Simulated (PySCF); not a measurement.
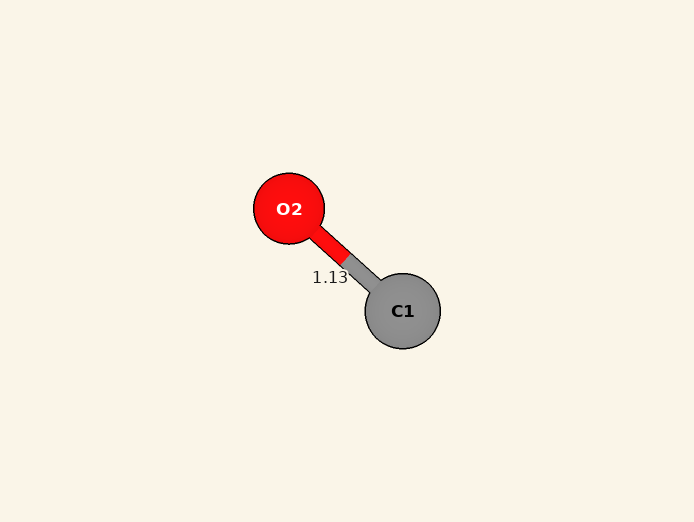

Bond lengths are marked in Å; every bond is drawn as one stick. Computed geometry: PBE0-D3(BJ)/def2-SVP optimisation. No frequency run is at hand to confirm it as a minimum.

> Which of the marked bonds are single, double, triple or aromatic?

C1–O2 triple. This is one Lewis structure.

> Write the SMILES.

[C-]#[O+]

Run time: the PBE0-D3(BJ)/def2-SVP geometry optimisation behind this (2 atoms in its input) needed 1.4 s (wall time) on one thread of Arm Neoverse V1, with a peak memory of 0.23 GiB. The host was shared with other jobs.
